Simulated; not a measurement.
# RbRuF6: a trial structure relaxed, part 3 of 4

Aim: relax RbRuF6 from this start, MgCrF6 type (R-3, No. 148), and see where it ends.

DFT PBE, scalar-relativistic, plane waves, PAW.

**4. Full relaxation**

Input file input.yaml:

```yaml
crystal:
  lattice:
    - [2.9559620003, 1.7066254566, 5.3109880678]
    - [-2.9559620003, 1.7066254566, 5.3109880678]
    - [0.0, -3.4132509132, 5.3109880678]
  atoms:
    - { symbol: Rb, position: [0.5, 0.5, 0.5] }
    - { symbol: Ru, position: [0.0, 0.0, 0.0], spin: 1.72 }
    - { symbol: F, position: [0.9822438992, 0.1629742325, 0.649682986] }
    - { symbol: F, position: [0.649682986, 0.9822438992, 0.1629742325] }
    - { symbol: F, position: [0.1629742325, 0.649682986, 0.9822438992] }
    - { symbol: F, position: [0.0177561008, 0.8370257675, 0.350317014] }
    - { symbol: F, position: [0.350317014, 0.0177561008, 0.8370257675] }
    - { symbol: F, position: [0.8370257675, 0.350317014, 0.0177561008] }
basis:
  ecutwfc: 420
kpoints:
  mp_grid: { grid: [6, 6, 6] }
hamiltonian:
  xc: pbe
scf:
  occupations: { method: gaussian, width: 0.02 }
output:
  forces: true
  stress: true
  eigenvalues: true
  populations: true
magnetization:
  spin_polarized: true
relax:
  adjacent_minimum: "off"
  f_tol: 0.01
  max_steps: 80
  cell: { stress_tol: 0.05 }
```

The run is started by

```
$ dft run input.yaml --threads 1 --pin off --max-ram 2560MiB --backend cpu --events-out ev --progress --plain --runs-dir out
```

Log:

```text
Warning: RAYON_NUM_THREADS=1 ignored (pool sized by the plan → 1); use --threads N
Engine: dft, aarch64-unknown-linux-gnu
Pseudopotentials: kind: paw
Pseudopotential: Rb, paw, valence charge 9, recommended cutoff 420 eV (normal), Rb.paw
Pseudopotential: Ru, paw, valence charge 16, recommended cutoff 420 eV (normal), Ru.paw
Pseudopotential: F, paw, valence charge 7, recommended cutoff 420 eV (normal), F.paw
Functional definition: PBE
  parameter kappa = 0.804
  parameter beta = 0.06672455060314922
  exchange = pbe_x(kappa = kappa, mu = beta*pi^2/3)
  correlation = pbe_c(beta = beta)
Crystal: 8 atoms, lattice volume = 160.755 Å³
Basis set: ecut = 420 eV, 3167 PW (Γ), exchange–correlation on 90×90×90 points (8 copies of the dense FFT grid, shifted against one another)
Bands: 43, of which v1, the nominal top of the filled ones, is band 34 counted from 1 (33 counted from 0)
Symmetry: 6 space group operations
Space group: R-3 (ITA 148), of the structure as read, at distance tolerance 5.4e-5 Å
Magnetic group: BNS 148.17 (UNI 1247), of the structure as read, at distance tolerance 5.4e-5 Å
k-points: 40 of 216
Non-local potential: Rb, projectors of the file, l = 0: 3, l = 1: 2, l = 2: 2
Non-local potential: Ru, projectors of the file, l = 0: 3, l = 1: 2, l = 2: 2, l = 3: 1
Non-local potential: F, projectors of the file, l = 0: 2, l = 1: 2, l = 2: 1
PAW form: soft (Blöchl's): semilocal exchange-correlation on the pseudo side does not see the compensation charge
PAW one-centre angular grid: Rb, 110 points (default); XC on 64 Gauss nodes
PAW one-centre angular grid: Ru, 590 points (default); XC on 64 Gauss nodes
PAW one-centre angular grid: F, 110 points (default); XC on 64 Gauss nodes
Initial density: superposition of atomic densities (chi_scale 0.1, normalization cell, long waves kept (reshape's long-wave potential 0.02 eV rms))
Starting moments: Σ|m| = 1.72 μB on 1 of 8 sites
Initial wavefunctions: pseudopotential atomic-orbital guess
Functional: x = pbe(κ = 0.804, μ = 0.2195149727645171), c = pbe(β = 0.06672455060314922)
SCF iter   1: F=—  HF=-13999.224179 eV  |F-HF|=—  |Δ(HF+E_count)|=         —  Δρ=4.42e-2 (↑4.42e-2 ↓4.31e-2)  dr2=7.75e0  dr2_m=8.00e-1  M=3.000 μB ∫|m|=3.012 μB  β_m=0.30  ethr=3.10e-3  ⟨swp⟩=6.9  Hψ=14361  notcnv=0
Mixer restart at iter 1: flushing history
preconditioner: auto → Resta (q_TF=auto, 2.358 Å⁻¹)  ε∞=3.7  [insulator: Δε(μ)=0.402 eV  Ē_g=13.384 eV  σ=0.020 eV  W_gap=1.00  n_scr=32 (ndim 8)  ℏωp=22.1 eV  f_vac=0.271  D(μ)=0.00/eV (n_scr^D=0)  ε∞_Penn≈3.7]
spin=Collinear: Resta preconditioning applied to the charge; magnetization (m = ρ↑ − ρ↓) channel mixes plain (no charge-response kernel on spin).
SCF iter   2: F=—  HF=-13997.495586 eV  |F-HF|=—  |Δ(HF+E_count)|=    1.73e0  Δρ=2.79e-2 (↑2.79e-2 ↓2.20e-2)  dr2=2.66e0  dr2_m=4.60e-1  M=3.000 μB ∫|m|=3.012 μB  β_m=0.44  ethr=3.10e-3  ⟨swp⟩=3.4  Hψ=6776  notcnv=0  defer=298
SCF iter   3: F=—  HF=-13997.090595 eV  |F-HF|=—  |Δ(HF+E_count)|=   4.05e-1  Δρ=1.27e-2 (↑1.27e-2 ↓1.07e-2)  dr2=8.40e-1  dr2_m=1.07e-1  M=3.000 μB ∫|m|=3.039 μB  β_m=0.64  ethr=3.10e-3  ⟨swp⟩=2.7  Hψ=6756  notcnv=0  defer=301
SCF iter   4: F=—  HF=-13996.868629 eV  |F-HF|=—  |Δ(HF+E_count)|=   2.22e-1  Δρ=2.90e-3 (↑2.90e-3 ↓2.80e-3)  dr2=7.14e-2  dr2_m=1.37e-3  M=3.000 μB ∫|m|=3.081 μB  β_m=0.82  ethr=1.25e-3  ⟨swp⟩=3.5  Hψ=6672  notcnv=0  defer=304
SCF iter   5: F=—  HF=-13996.856368 eV  |F-HF|=—  |Δ(HF+E_count)|=         —  Δρ=1.17e-3 (↑7.43e-4 ↓1.17e-3)  dr2=7.50e-3  dr2_m=2.94e-4  M=3.000 μB ∫|m|=3.084 μB  β_m=0.82  ethr=1.07e-4  ⟨swp⟩=2.6  Hψ=7016  notcnv=0  defer=330
Mixer restart at iter 5: flushing history
SCF iter   6: F=—  HF=-13996.857061 eV  |F-HF|=—  |Δ(HF+E_count)|=   6.93e-4  Δρ=7.05e-4 (↑7.05e-4 ↓6.45e-4)  dr2=2.26e-3  dr2_m=1.61e-5  M=3.000 μB ∫|m|=3.084 μB  β_m=0.79  ethr=1.12e-5  ⟨swp⟩=2.3  Hψ=6270  notcnv=0  defer=330
SCF iter   7: F=—  HF=-13996.857018 eV  |F-HF|=—  |Δ(HF+E_count)|=   4.32e-5  Δρ=2.77e-4 (↑2.49e-4 ↓2.77e-4)  dr2=6.10e-4  dr2_m=3.66e-6  M=3.000 μB ∫|m|=3.083 μB  β_m=0.84  ethr=3.37e-6  ⟨swp⟩=2.0  Hψ=6141  notcnv=0  defer=330
SCF iter   8: F=—  HF=-13996.856975 eV  |F-HF|=—  |Δ(HF+E_count)|=   4.23e-5  Δρ=9.22e-5 (↑7.64e-5 ↓9.22e-5)  dr2=1.08e-4  dr2_m=1.19e-6  M=3.000 μB ∫|m|=3.083 μB  β_m=0.90  ethr=9.10e-7  ⟨swp⟩=2.6  Hψ=5627  notcnv=0  defer=330
SCF iter   9: F=—  HF=-13996.856979 eV  |F-HF|=—  |Δ(HF+E_count)|=   3.93e-6  Δρ=2.87e-5 (↑2.87e-5 ↓2.74e-5)  dr2=7.88e-6  dr2_m=1.55e-7  M=3.000 μB ∫|m|=3.083 μB  β_m=0.86  ethr=1.62e-7  ⟨swp⟩=2.4  Hψ=4796  notcnv=0  defer=330
SCF iter  10: F=—  HF=-13996.856980 eV  |F-HF|=—  |Δ(HF+E_count)|=   8.68e-7  Δρ=1.16e-5 (↑5.48e-6 ↓1.16e-5)  dr2=6.42e-7  dr2_m=2.62e-8  M=3.000 μB ∫|m|=3.083 μB  β_m=0.90  ethr=1.18e-8  ⟨swp⟩=2.6  Hψ=5673  notcnv=0  defer=330
SCF iter  11: F=—  HF=-13996.856980 eV  |F-HF|=—  |Δ(HF+E_count)|=   7.83e-8  Δρ=7.91e-7 (↑7.91e-7 ↓7.90e-7)  dr2=4.81e-9  dr2_m=1.26e-10  M=3.000 μB ∫|m|=3.083 μB  β_m=0.95  ethr=9.59e-10  ⟨swp⟩=2.3  Hψ=5646  notcnv=0  defer=330
SCF iter  12: F=-13996.856980 eV  HF=-13996.856980 eV  |F-HF|=6.04e-10  |Δ(HF+E_count)|=   4.93e-9  Δρ=5.04e-7 (↑2.36e-7 ↓5.04e-7)  dr2=9.97e-10  dr2_m=6.94e-11  M=3.000 μB ∫|m|=3.083 μB  ethr=7.18e-12  ⟨swp⟩=10.3  Hψ=15684  notcnv=0
SCF 1 converged in 12 iterations: F = -13996.856980 eV  dr2 = 9.97e-10
relax step   1: F+E_penalty+E_count = -13996.85698021 eV  Δ(F+E_penalty+E_count) = +0.000e0 eV  max|allowed force component| = 1.763e-2 eV/Å  Δτ_max = 0.0000 Å  P = +0.183 GPa  Ω = 160.755 Å³  (12 SCF iters, dr2 threshold 1.00e-7 eV, accepted)
[... from here on, the SCF cycles and remarks between the steps are left out ...]
relax step   2: F+E_penalty+E_count = -13996.85104516 eV  Δ(F+E_penalty+E_count) = +5.935e-3 eV  max|allowed force component| = 1.334e-2 eV/Å  Δτ_max = 0.0150 Å  P = -0.033 GPa  Ω = 163.764 Å³  energy of the carried Pulay correction = -8.775e-3 eV  (7 SCF iters, dr2 threshold 2.57e-7 eV, accepted)
relax step   3: F+E_penalty+E_count = -13996.85118934 eV  Δ(F+E_penalty+E_count) = -1.442e-4 eV  max|allowed force component| = 9.961e-3 eV/Å  Δτ_max = 0.0151 Å  P = -0.030 GPa  Ω = 164.095 Å³  energy of the carried Pulay correction = -9.731e-3 eV  (6 SCF iters, dr2 threshold 1.20e-8 eV, accepted)
relax step   4: F+E_penalty+E_count = -13996.84852698 eV  Δ(F+E_penalty+E_count) = +2.662e-3 eV  max|allowed force component| = 2.280e-2 eV/Å  Δτ_max = 0.0507 Å  P = -0.054 GPa  Ω = 165.434 Å³  energy of the carried Pulay correction = -1.358e-2 eV  (10 SCF iters, accepted)
relax step   5: F+E_penalty+E_count = -13996.84820226 eV  Δ(F+E_penalty+E_count) = +3.247e-4 eV  max|allowed force component| = 1.803e-2 eV/Å  Δτ_max = 0.0075 Å  P = +0.064 GPa  Ω = 165.572 Å³  energy of the carried Pulay correction = -1.397e-2 eV  (8 SCF iters, dr2 threshold 3.25e-8 eV, accepted)
relax step   6: F+E_penalty+E_count = -13996.84834395 eV  Δ(F+E_penalty+E_count) = -1.417e-4 eV  max|allowed force component| = 5.074e-4 eV/Å  Δτ_max = 0.0037 Å  P = +0.002 GPa  Ω = 165.562 Å³  energy of the carried Pulay correction = -1.394e-2 eV  (7 SCF iters, dr2 threshold 2.03e-8 eV, accepted)
relax step   7: F+E_penalty+E_count = -13996.86556220 eV  Δ(F+E_penalty+E_count) = -1.722e-2 eV  max|allowed force component| = 1.275e-3 eV/Å  Δτ_max = 0.0000 Å  P = +0.208 GPa  Ω = 165.562 Å³  stress off target by 2.65e-1 GPa  SCF on the basis re-selected at this cell (its energy is not comparable with the rows above)  (9 SCF iters)
relax step   8: F+E_penalty+E_count = -13996.85858144 eV  Δ(F+E_penalty+E_count) = +6.981e-3 eV  max|allowed force component| = 1.605e-2 eV/Å  Δτ_max = 0.0420 Å  P = -0.060 GPa  Ω = 168.911 Å³  energy of the carried Pulay correction = -9.433e-3 eV  (8 SCF iters, dr2 threshold 1.75e-7 eV, accepted)
relax step   9: F+E_penalty+E_count = -13996.85736024 eV  Δ(F+E_penalty+E_count) = +1.221e-3 eV  max|allowed force component| = 6.739e-3 eV/Å  Δτ_max = 0.0078 Å  P = +0.018 GPa  Ω = 169.381 Å³  energy of the carried Pulay correction = -1.074e-2 eV  (8 SCF iters, dr2 threshold 1.61e-8 eV, accepted)
relax step  10: F+E_penalty+E_count = -13996.86983642 eV  Δ(F+E_penalty+E_count) = -1.248e-2 eV  max|allowed force component| = 6.990e-3 eV/Å  Δτ_max = 0.0000 Å  P = +0.167 GPa  Ω = 169.381 Å³  stress off target by 1.98e-1 GPa  SCF on the basis re-selected at this cell (its energy is not comparable with the rows above)  (9 SCF iters)
relax step  11: F+E_penalty+E_count = -13996.86500111 eV  Δ(F+E_penalty+E_count) = +4.835e-3 eV  max|allowed force component| = 2.080e-3 eV/Å  Δτ_max = 0.0262 Å  P = +0.057 GPa  Ω = 171.599 Å³  energy of the carried Pulay correction = -6.406e-3 eV  (7 SCF iters, dr2 threshold 9.77e-8 eV, accepted)
relax step  12: F+E_penalty+E_count = -13996.85619801 eV  Δ(F+E_penalty+E_count) = +8.803e-3 eV  max|allowed force component| = 1.750e-2 eV/Å  Δτ_max = 0.0426 Å  P = -0.082 GPa  Ω = 174.595 Å³  energy of the carried Pulay correction = -1.590e-2 eV  (9 SCF iters, dr2 threshold 9.55e-9 eV, accepted)
relax step  13: F+E_penalty+E_count = -13996.85647392 eV  Δ(F+E_penalty+E_count) = -2.759e-4 eV  max|allowed force component| = 6.271e-3 eV/Å  Δτ_max = 0.0029 Å  P = -0.025 GPa  Ω = 174.528 Å³  energy of the carried Pulay correction = -1.568e-2 eV  (7 SCF iters, dr2 threshold 1.91e-8 eV, accepted)
relax step  14: F+E_penalty+E_count = -13996.87360262 eV  Δ(F+E_penalty+E_count) = -1.713e-2 eV  max|allowed force component| = 5.620e-3 eV/Å  Δτ_max = 0.0000 Å  P = +0.070 GPa  Ω = 174.528 Å³  stress off target by 7.31e-2 GPa  SCF on the basis re-selected at this cell (its energy is not comparable with the rows above)  (9 SCF iters)
relax step  15: F+E_penalty+E_count = -13996.86683724 eV  Δ(F+E_penalty+E_count) = +6.765e-3 eV  max|allowed force component| = 2.593e-3 eV/Å  Δτ_max = 0.0308 Å  P = +0.024 GPa  Ω = 177.273 Å³  energy of the carried Pulay correction = -7.901e-3 eV  (10 SCF iters, dr2 threshold 1.34e-8 eV, accepted)
relax step  16: F+E_penalty+E_count = -13996.85836476 eV  Δ(F+E_penalty+E_count) = +8.472e-3 eV  max|allowed force component| = 1.851e-2 eV/Å  Δτ_max = 0.0400 Å  P = -0.078 GPa  Ω = 179.949 Å³  energy of the carried Pulay correction = -1.672e-2 eV  (11 SCF iters, accepted)
relax step  17: F+E_penalty+E_count = -13996.85926843 eV  Δ(F+E_penalty+E_count) = -9.037e-4 eV  max|allowed force component| = 1.165e-3 eV/Å  Δτ_max = 0.0029 Å  P = -0.008 GPa  Ω = 179.706 Å³  energy of the carried Pulay correction = -1.587e-2 eV  (7 SCF iters, dr2 threshold 2.14e-8 eV, accepted)
relax step  18: F+E_penalty+E_count = -13996.87607113 eV  Δ(F+E_penalty+E_count) = -1.680e-2 eV  max|allowed force component| = 1.082e-3 eV/Å  Δτ_max = 0.0000 Å  P = +0.040 GPa  Ω = 179.706 Å³  stress off target by 5.31e-2 GPa  SCF on the basis re-selected at this cell (its energy is not comparable with the rows above)  (9 SCF iters)
relax step  19: F+E_penalty+E_count = -13996.86903121 eV  Δ(F+E_penalty+E_count) = +7.040e-3 eV  max|allowed force component| = 5.688e-3 eV/Å  Δτ_max = 0.0364 Å  P = -0.024 GPa  Ω = 182.467 Å³  energy of the carried Pulay correction = -7.682e-3 eV  (9 SCF iters, dr2 threshold 7.05e-9 eV, accepted)
relax step  20: F+E_penalty+E_count = -13996.86666684 eV  Δ(F+E_penalty+E_count) = +2.364e-3 eV  max|allowed force component| = 4.412e-3 eV/Å  Δτ_max = 0.0136 Å  P = -0.023 GPa  Ω = 183.265 Å³  energy of the carried Pulay correction = -1.010e-2 eV  (10 SCF iters, accepted)
relax step  21: F+E_penalty+E_count = -13996.87706898 eV  Δ(F+E_penalty+E_count) = -1.040e-2 eV  max|allowed force component| = 4.123e-3 eV/Å  Δτ_max = 0.0000 Å  P = +0.008 GPa  Ω = 183.265 Å³  stress off target by 2.44e-2 GPa  SCF on the basis re-selected at this cell (its energy is not comparable with the rows above)  (9 SCF iters)
basis re-selected at this cell: Δ(F+E_penalty+E_count) = -1.040e-2 eV, ΔP = +0.031 GPa vs the last step (what re-selecting the basis moved, of the pressure what is left beyond the Pulay correction that the steps carried, after the strain that the cell walked since its last selection, with what the two solves' SCF thresholds leave and, on support functions, any second-order correction that the steps lacked; it is no measure of the basis error at this ecutwfc). This SCF's stress stands 2.44e-2 GPa from its target on what of the cell is left free (relax.cell.stress_tol is 5.00e-2 GPa) and its largest allowed force component is 4.12e-3 eV/Å (relax.f_tol is 1.00e-2 eV/Å): within both
SCF converged after 9 iterations
Magnetization: 3.0000 μB (35.0000 up, 32.0000 down)
Absolute magnetization: 3.0898 μB (∫|ρ↑−ρ↓|, with the PAW one-centre terms)
Spin contamination: 0.0066 ħ² per cell (⟨S²⟩ above its minimum at these occupations)
Per-site moments (μB) at R_I (Å): [(0.0016249734544124038, 1.1846418198570579), (1.5652888595393986, 0.7777047738475859), (0.12679266953290283, 0.7777047738475866), (0.12679266953290275, 0.7777047738475859), (0.12679266953290314, 0.7777047738475864), (0.12679266953290297, 0.777704773847587), (0.12679266953290302, 0.7777047738475871), (0.12679266953290294, 0.777704773847587)]
Free energy (F): -13996.877069 eV
Harris-Foulkes:  -13996.877069 eV  (|F-HF|=1.46e-11)
Internal energy: -13996.877069 eV  (E = F + TS)
E sigma→0 (E₀):  -13996.877069 eV
Fermi energy:    0.099442 eV
--- Per-component energies (eV) ---
  E_band       = -925.696277
  E_kinetic    = 1927.436912
  E_local      = -9443.026581  (includes V_loc(G=0)·N_el)
  E_nonlocal   = 954.695217
  E_hartree    = 3632.956999
  E_xc         = -793.790499
  E_vxc        = -981.350672  (∫ρ·V_xc dr)
  E_paw        = -7278.162865  (= ΣΔE_a)
  E_vpaw       = -649.376980  (= ΣTr[D̂ρ^β])
  E_aug_tail   = 0.011794  (compensation charges beyond the density's cutoff)
  E_ewald      = -2996.998045
  E_smearing   = -0.000000  (= −TS)
  E_closure    = -0.000000  (closes the sum)
  Σ components = -13996.877069   (vs F -13996.877069, Δ=0.00e0)
--- Forces (eV/Å), atoms counted from 1 ---
  atom   1  Rb     0.00000000     0.00000000     0.00000000
  atom   2  Ru     0.00000000     0.00000000     0.00000000
  atom   3  F      0.00164965    -0.00380888     0.00200904
  atom   4  F      0.00247376     0.00333308     0.00200904
  atom   5  F     -0.00412341     0.00047580     0.00200904
  atom   6  F     -0.00164965     0.00380888    -0.00200904
  atom   7  F     -0.00247376    -0.00333308    -0.00200904
  atom   8  F      0.00412341    -0.00047580    -0.00200904
  max |Σ_I F_I| component: 5.42e-19 eV/Å
--- Stress (GPa, compression-positive) ---
        0.024361      -0.000000      -0.000000
        0.000000       0.024361      -0.000000
       -0.000000      -0.000000      -0.024444
  P = ⅓ Tr σ = 0.0081 GPa (0.081 kbar)
--- Band table (eV; the first three rows and the last of 80) ---
  k-point 0 ↑: bands = ["-75.6089", "-45.5730", "-45.5730", "-45.5728", "-24.1291", "-22.6195", "-22.4039", "-22.4039", "-22.0520", "-22.0438", "-22.0438", "-8.2600", "-8.2600", "-8.2463", "-6.6604", "-6.6604", "-5.8329", "-5.8202", "-5.8202", "-5.2960", "-4.0172", "-4.0172", "-4.0154", "-3.0972", "-3.0833", "-3.0833", "-3.0679", "-3.0152", "-3.0152", "-2.6372", "-2.5936", "-2.5936", "-0.7396", "-0.7208", "-0.7208", "3.0471", "3.0471", "5.3269", "8.7362", "9.0708", "9.0708", "9.9671", "10.7244"]
[... 3 lines left out ...]
--- Relaxed structure (16 steps of the walk, 16 accepted, 5 SCFs on fresh bases) ---
  F+E_penalty+E_count = -13996.87706898 eV   max|allowed force component| = 4.123e-3 eV/Å   (the final SCF, on the basis selected at the relaxed cell)
  cell:  # Å, volume = 183.2653 Å³
    - [3.0906929372619993, 1.7844123993106906, 5.538317013397335]
    - [-3.0906929372619993, 1.7844123993106906, 5.538317013397335]
    - [3.2672397624709624e-17, -3.5688247986213804, 5.538317013397335]
  atoms:
    - { symbol: Rb, position: [0.49999999999999994, 0.4999999999999999, 0.49999999999999994] }
    - { symbol: Ru, position: [3.809817461405327e-19, 3.9015136818211763e-19, -7.341321568257906e-19] }
    - { symbol: F, position: [0.9254715533603832, 0.18737823454413832, 0.6901409620126657] }
    - { symbol: F, position: [0.6901409620126657, 0.9254715533603836, 0.1873782345441381] }
    - { symbol: F, position: [0.18737823454413804, 0.6901409620126656, 0.9254715533603833] }
    - { symbol: F, position: [0.074528446639617, 0.812621765455862, 0.3098590379873345] }
    - { symbol: F, position: [0.30985903798733455, 0.07452844663961689, 0.8126217654558621] }
    - { symbol: F, position: [0.8126217654558622, 0.3098590379873345, 0.07452844663961689] }
--- Löwdin populations: 8 sites ---
  site symbol       q [e]    m [muB]
     0     Rb      8.1243     0.0009
     1     Ru     14.0115     1.9756
     2      F      7.4330     0.1589
     3      F      7.4330     0.1589
     4      F      7.4330     0.1589
     5      F      7.4330     0.1589
     6      F      7.4330     0.1589
     7      F      7.4330     0.1589
  spilling = 0.003972 (of n_electrons = 67.000000)
```

Wall time 24 min (1 thread of Arm Neoverse N1, shared host); peak memory 0.76 GiB.

Step by step:

```
step  E - E(step 1) (eV/cell)  largest force component (eV/Å)  pressure (GPa)  volume (Å³)
   1                   0.0000                          0.0176            0.18       160.75
   2                   0.0059                          0.0133           -0.03       163.76
   3                   0.0058                          0.0100           -0.03       164.09
   4                   0.0085                          0.0228           -0.05       165.43
   5                   0.0088                          0.0180            0.06       165.57
   6                   0.0086                          0.0005            0.00       165.56
   7                  -0.0086                          0.0013            0.21       165.56
   8                  -0.0016                          0.0161           -0.06       168.91
   9                  -0.0004                          0.0067            0.02       169.38
  10                  -0.0129                          0.0070            0.17       169.38
  11                  -0.0080                          0.0021            0.06       171.60
  12                   0.0008                          0.0175           -0.08       174.59
  13                   0.0005                          0.0063           -0.03       174.53
  14                  -0.0166                          0.0056            0.07       174.53
  15                  -0.0099                          0.0026            0.02       177.27
  16                  -0.0014                          0.0185           -0.08       179.95
  17                  -0.0023                          0.0012           -0.01       179.71
  18                  -0.0191                          0.0011            0.04       179.71
  19                  -0.0121                          0.0057           -0.02       182.47
  20                  -0.0097                          0.0044           -0.02       183.27
  21                  -0.0201                          0.0041            0.01       183.27
```

Step 1 is the start. Steps 7, 10, 14, 18, 21 each repeat the geometry before them on a plane-wave basis chosen anew, so the energy can jump there without any move. The walk judges its steps with a correction for the finite basis (Pulay term) that this column leaves out, so accepted steps can climb here and lower ones be refused.

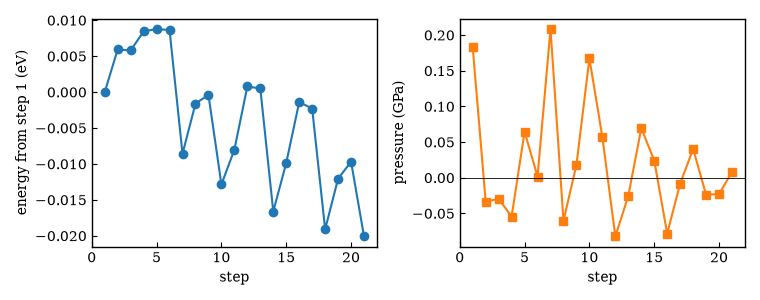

Energy and pressure along the relaxation.

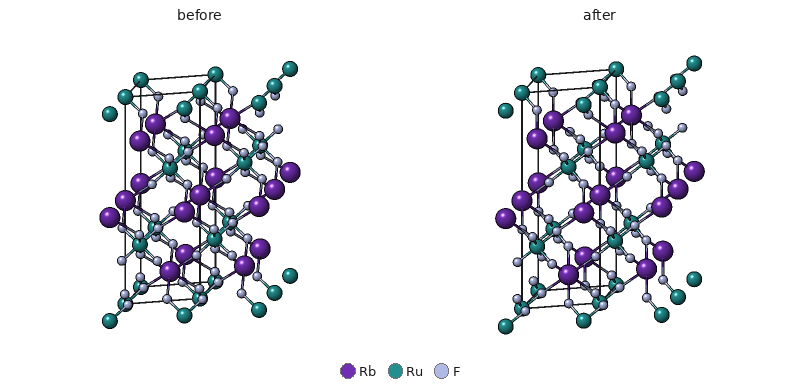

The structure before (left) and after (right) the relaxation, drawn at the same scale.

Lengths and angles in the start's conventional setting:

|  | before | after | change |
| --- | --- | --- | --- |
| a (Å) | 5.912 | 6.181 | +4.6 % |
| b (Å) | 5.912 | 6.181 | +4.6 % |
| c (Å) | 15.933 | 16.615 | +4.3 % |
| volume (Å³/atom) | 20.09 | 22.91 | +14.0 % |
| shortest distance (Å) | 1.886 | 1.885 | 0.0 % |
| space group (0.01 Å) | R-3 | R-3 | same |

Forces and stress were held to the start's 6 operations: a distortion of lower symmetry was not tested.

By site:

| atom | moment in the atom's sphere (μB) | Löwdin electrons |
| --- | --- | --- |
| Rb1 | 0.00 | 8.12 |
| Ru2 | 1.57 | 14.01 |
| F3 | 0.13 | 7.43 |
| F4 | 0.13 | 7.43 |
| F5 | 0.13 | 7.43 |
| F6 | 0.13 | 7.43 |
| F7 | 0.13 | 7.43 |
| F8 | 0.13 | 7.43 |

The Löwdin counts miss 0.27 of the 67 electrons, which the atomic orbitals do not span, so they are no charges.

(Continued in part 4 of 4.)
